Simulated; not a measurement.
Single-point calculation, with input and output: C₂HCl₅ (charge +1)

C₂HCl₅ (pentachloroethane), charge +1, multiplicity 2, set up with wB97M-V/6-31G*, UKS.

The geometry is that of the parent species in another charge or spin state. The geometry comes from this level: PBE0-D4/def2-TZVP.

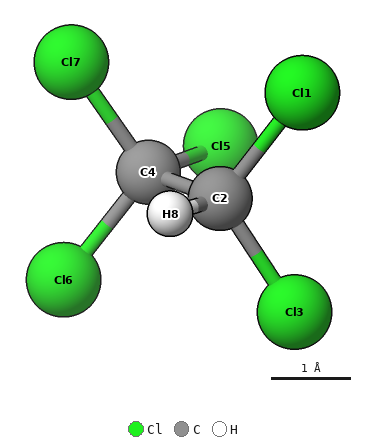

Figure 1. The structure as given in the input (ball-and-stick view, seen at a tilt; atoms are numbered from 1 in the order of the input).

The input
```yaml
crystal:
  periodic: [false, false, false]
  atoms:
    - {symbol: Cl, position_ang: [-1.037500, -0.212730, 1.883530]}
    - {symbol: C, position_ang: [-0.774600, 0.017740, 0.159650]}
    - {symbol: Cl, position_ang: [-1.606230, -1.227670, -0.763040]}
    - {symbol: C, position_ang: [0.731020, 0.068880, -0.183500]}
    - {symbol: Cl, position_ang: [1.540250, -1.436180, 0.219720]}
    - {symbol: Cl, position_ang: [0.893430, 0.402250, -1.912850]}
    - {symbol: Cl, position_ang: [1.457720, 1.409160, 0.713020]}
    - {symbol: H, position_ang: [-1.204090, 0.978560, -0.116530]}
basis:
  gaussian:
    orbitals: 6-31G_st_-spherical.json
total_charge: 1
magnetization:
  spin_polarized: true
  initial_magnetization: 1
hamiltonian:
  xc: {name: wB97M-V}
accuracy: high
output: {orbitals: {seedname: orbitals}}
```

Command:
```bash
dft run run.yaml --threads 1 --pin off --max-ram 3480MiB --events-out events.jsonl --progress --plain --runs-dir runs
```

The program's output
```
Functional definition: wB97M-V
  name "wB97M-V"
  parameter omega = 0.3/bohr
  parameter cx = 0.15
  parameter cx01 = 1.007
  parameter cx10 = 0.259
  parameter css00 = 0.443
  parameter css04 = -1.437
  parameter css10 = -4.535
  parameter css20 = -3.390
  parameter css43 = 4.278
  parameter cos00 = 1.000
  parameter cos10 = 1.358
  parameter cos20 = 2.924
  parameter cos21 = -8.812
  parameter cos60 = -1.390
  parameter cos61 = 9.142
  parameter b = 6.0
  parameter c = 0.01
  gx(w, u) = 1 - cx + cx01*u + cx10*w
  gss(w, u) = css00 + css04*u^4 + css10*w + css20*w^2 + css43*w^4*u^3
  gos(w, u) = cos00 + cos10*w + (cos20 + cos21*u)*w^2 + (cos60 + cos61*u)*w^6
  exchange = spin_sum(e_x_unif_sr(omega)*gx(b97_w, b97_u_x)) + cx*exact_x_sr(omega) + exact_x_lr(omega)
  correlation = spin_sum(e_c_pw_mod_same_spin*gss(b97_w, b97_u_same))
      + integral(e_c_pw_mod_opposite_spin*gos(b97_w_opposite, b97_u_opposite)) + vv10(b, c)
2704 factors; integrals over basis functions are off by at most 3.8e-9 eV
468 factors; integrals over basis functions are off by at most 1.8e-9 eV
Error: with its mean field the run needs 3.50 GiB of memory, and 3.39 GiB are given
```

Outcome

| quantity | value |
| --- | --- |
| outcome | refused by the program |
| hardware | 1 thread of Arm Neoverse V2, 24 GiB of memory available, shared host |

The program refused the input: “with its mean field the run needs 3.50 GiB of memory, and 3.39 GiB are given”
